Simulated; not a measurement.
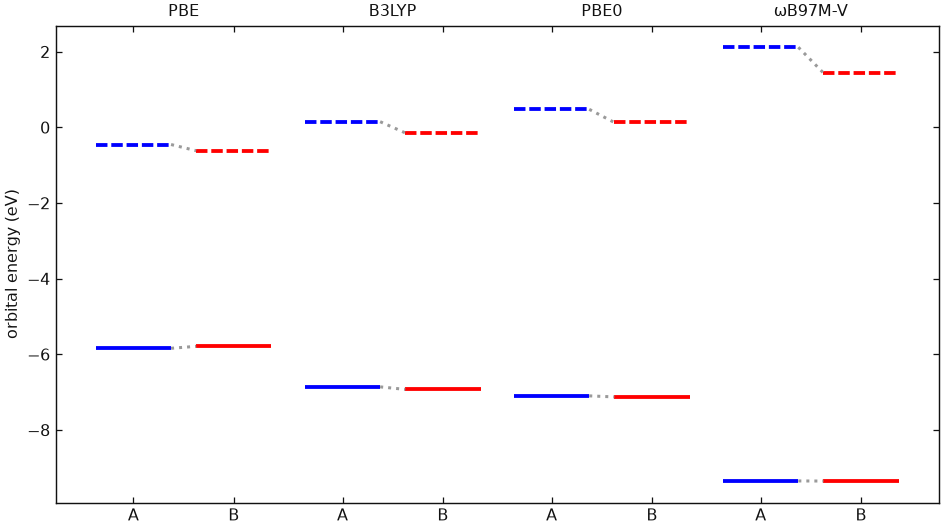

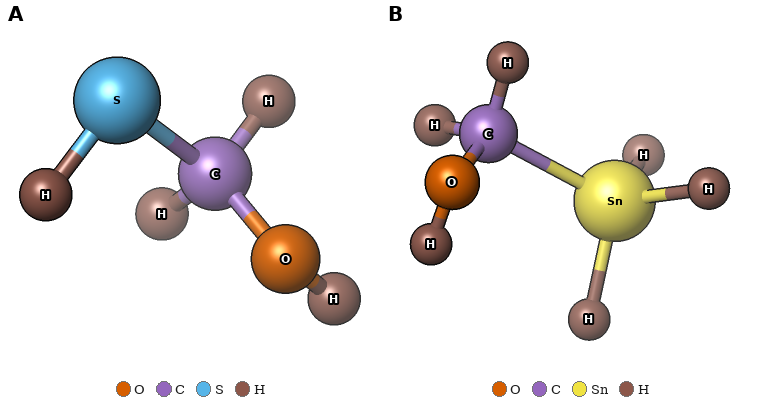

One change: A, CH₄OS (SMILES OCS), becomes B, CH₆OSn (SMILES O[CH2][SnH3]). SH on C is replaced by SnH₃. HOMO (solid) and LUMO (dashed) computed in def2-TZVPP at PBE0-D4/def2-TZVP geometries, both minima by their frequencies, gas phase. Empty levels above zero depend strongly on the basis.

What does the change do to HOMO and LUMO?

Answer. PBE: the HOMO rises by 0.05 eV, the LUMO falls by 0.16 eV, and the separation goes from 5.39 to 5.17 eV. B3LYP: the HOMO falls by 0.07 eV, the LUMO falls by 0.30 eV, and the separation goes from 7.01 to 6.78 eV. PBE0: the HOMO falls by 0.03 eV, the LUMO falls by 0.35 eV, and the separation goes from 7.58 to 7.26 eV. ωB97M-V: the HOMO hardly moves, the LUMO falls by 0.68 eV, and the separation goes from 11.47 to 10.79 eV.

Do the functionals agree on the effect?

Answer. They agree on the larger shifts, and differ in sign only where the shift is under 0.1 eV; the HOMO shift lies between −0.07 and 0.05 eV and the LUMO shift between −0.68 and −0.16 eV, while the separations themselves differ by up to 6.1 eV between functionals.

Known limits of this run: core potentials past krypton; spin-orbit coupling is left out, and with Sn it can shift these values.
